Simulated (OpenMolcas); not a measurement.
**HF/def2-TZVP (core potential) run of HfCl4 (hafnium tetrachloride)**

What is the vertical ionisation energy of HfCl4 (hafnium tetrachloride) at HF/def2-TZVP (core potential)? 

The calculation is run with OpenMolcas 26.06.

**1. The molecule**

HfCl4 has 5 atoms, charge 0, and is taken as a singlet. As SMILES, `[Cl][Hf]([Cl])([Cl])[Cl]`. The shape comes from GFN2-xTB, which is rough for such elements, and wasn't checked as a minimum.

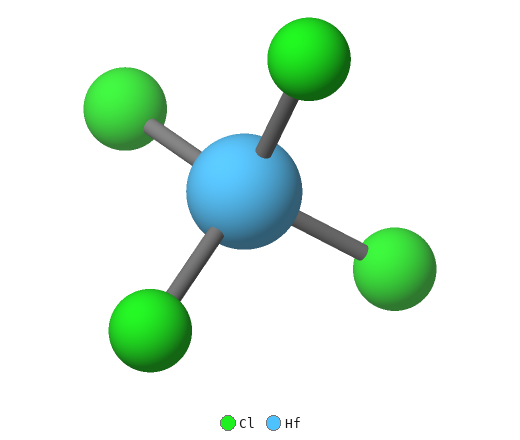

Viewed from a chosen angle; chlorine green, hafnium blue.

**2. The energy at HF/def2-TZVP (core potential)**

Input file job.input:

```
&GATEWAY
 BASLIB = $CurrDir
 COORD
 5
 bohr
 Cl    -0.10803564    -0.40324866     4.22176155
 Hf     0.01139505    -0.00300466     0.00245664
 Cl     2.76221268    -2.78409570    -1.63208086
 Cl    -3.86097503    -0.74545916    -1.56165077
 Cl     1.19542185     3.93580819    -1.03048655
 BASIS = def2-TZVP
 GROUP = NoSym

&SEWARD

&SCF
 PRORBITALS = 1 1
```

The basis set def2-TZVP is read from a file made from the Basis Set Exchange's data (not shown).

Run with:

```bash
$ export MOLCAS_MEM=1860
$ pymolcas job.input > job.log
```

Standard output:

```text
--- Start Module: gateway ---
[...]
--- Stop Module: gateway /rc=_RC_ALL_IS_WELL_ ---
--- Start Module: seward ---
[...]
      Basis functions          188
--- Stop Module: seward /rc=_RC_ALL_IS_WELL_ ---
[...]
--- Start Module: scf ---
[...]
       Convergence after  11 Iterations
[...]
::    Total SCF energy                              -1885.8628626702
[...]
      Total spin, S                                     0.0000000000
[...]
      Total electronic charge=   80.000000
      Total            charge=   -0.000000
[...]
      Dipole Moment (debye):
      Origin of the operator (angstrom)=    0.0027   -0.0007    0.0006
                   X=  4.6264E-02               Y= -1.2627E-02               Z=  1.0851E-02           Total=  4.9169E-02
      Quadrupole Moment (debye*angstrom):
[...]
--- Stop Module: scf /rc=_RC_ALL_IS_WELL_ ---
[...]
```

Run time: 70 s. Hardware: 1 thread of Arm Neoverse V1, shared host; peak memory 1.8 GiB.

**3. The doublet cation**

Input file job.input:

```
* Cl4Hf Hartree-Fock
&GATEWAY
BasLib=$CurrDir
Coord
5
bohr
Cl    -0.10803564    -0.40324866     4.22176155
Hf     0.01139505    -0.00300466     0.00245664
Cl     2.76221268    -2.78409570    -1.63208086
Cl    -3.86097503    -0.74545916    -1.56165077
Cl     1.19542185     3.93580819    -1.03048655
Basis=def2-TZVP
Group=NoSym
&SEWARD
&SCF
UHF
Charge=1
Spin=2
PrOrbitals=1 1
```

The basis set def2-TZVP is read from a file made from the Basis Set Exchange's data (not shown).

Run with:

```bash
$ export MOLCAS_MEM=1860
$ pymolcas job.input > job.log
```

Standard output:

```text
--- Start Module: gateway ---
[...]
--- Stop Module: gateway /rc=_RC_ALL_IS_WELL_ ---
--- Start Module: seward ---
[...]
      Basis functions          188
--- Stop Module: seward /rc=_RC_ALL_IS_WELL_ ---
[...]
--- Start Module: scf ---
[...]
       Convergence after 168 Iterations
[...]
::    Total SCF energy                              -1885.4382714474
[...]
      Total spin, S                                     0.5061122014
[...]
      Total electronic charge=   79.000000
      Total            charge=    1.000000
[...]
      Dipole Moment (debye):
      Origin of the operator (angstrom)=    0.0027   -0.0007    0.0006
                   X= -5.5988E+00               Y= -1.0438E+00               Z= -2.0802E+00           Total=  6.0633E+00
      Center of Charge (angstrom)
[...]
--- Stop Module: scf /rc=_RC_ALL_IS_WELL_ ---
[...]
```

Run time: 13 min. Hardware: 1 thread of Arm Neoverse V1, shared host; peak memory 1.7 GiB.

**4. Summary of results**

At HF/def2-TZVP (core potential):

| quantity | value |
| --- | --- |
| singlet HfCl4: total energy | -1885.86286 Eh |
| singlet HfCl4: dipole moment | 0.05 D |
| singlet HfCl4: HOMO energy | -12.98 eV |
| singlet HfCl4: LUMO energy | 2.02 eV |
| singlet HfCl4: HOMO–LUMO gap | 14.99 eV |
| doublet cation: total energy | -1885.43827 Eh |
| doublet cation: HOMO energy (highest over α and β) | -17.23 eV |
| doublet cation: LUMO energy (lowest over α and β) | -9.94 eV |
| doublet cation: ⟨S²⟩ | 0.762 |
| vertical ionisation energy (to the doublet cation) | 11.554 eV |

**Reading.** The vertical ionisation energy comes to 11.55 eV (266 kcal/mol). The negative HOMO energy of the first species, 12.98 eV, lies 1.42 eV above that difference. Mulliken charges (doublet cation) run from -0.27 on Cl3 to +1.47 on Hf2; they depend strongly on the basis.
